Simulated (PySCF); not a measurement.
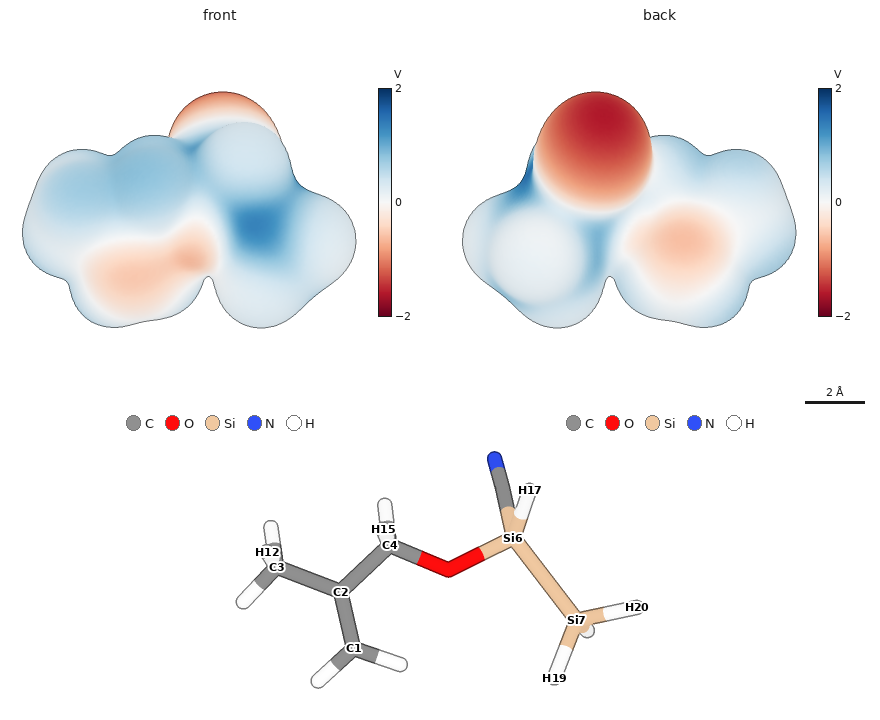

The picture shows: C5H11NOSi2. The electrostatic potential painted on the density surface at 0.001 e/bohr³, seen from the front and from behind; red is negative and blue positive. The bare structure is drawn below in the same view.

Geometry: GFN2-xTB.

These are results of PySCF, PBE0/pcSseg-1, SCF density, gas phase, non-relativistic, not measurements.

```xyz
20

C    -1.3409   -0.7394   -1.6046
C    -1.7809   -0.3386   -0.4245
C    -3.2238   -0.0671   -0.1269
C    -0.8608   -0.1093    0.7460
O     0.4747   -0.3622    0.4229
Si    1.8452    0.2588    1.0179
Si    3.4260   -0.4671   -0.4833
C     1.6729    2.1324    1.0579
N     1.5433    3.2716    1.0457
H    -0.2961   -0.9249   -1.7814
H    -2.0091   -0.8967   -2.4332
H    -3.5772   -0.7227    0.6684
H    -3.3541    0.9614    0.2080
H    -3.8339   -0.2287   -1.0108
H    -1.1547   -0.7675    1.5758
H    -0.9734    0.9266    1.0938
H     1.9807   -0.0152    2.4611
H     3.8342    0.5887   -1.4138
H     3.0008   -1.6181   -1.2838
H     4.6219   -0.8714    0.2617
```

Question: Describe the electrostatic potential map.

Answer: The most negative region (about −1.6 V, or −37 kcal/mol for a unit charge) lies over N9, the most positive (about +1.4 V, or +32 kcal/mol for a unit charge) over Si6. N9 is a likely acceptor of a hydrogen bond.

Question: What dipole moment does the calculation give?

Answer: Its dipole moment is 3.19 D.

Cost: the PBE0/pcSseg-1 NMR shielding run behind this (20 atoms in its input) took 3.1 min of wall time on one thread of AMD EPYC, with a peak memory of 1.1 GiB. The host was shared with other jobs, which can slow a run.
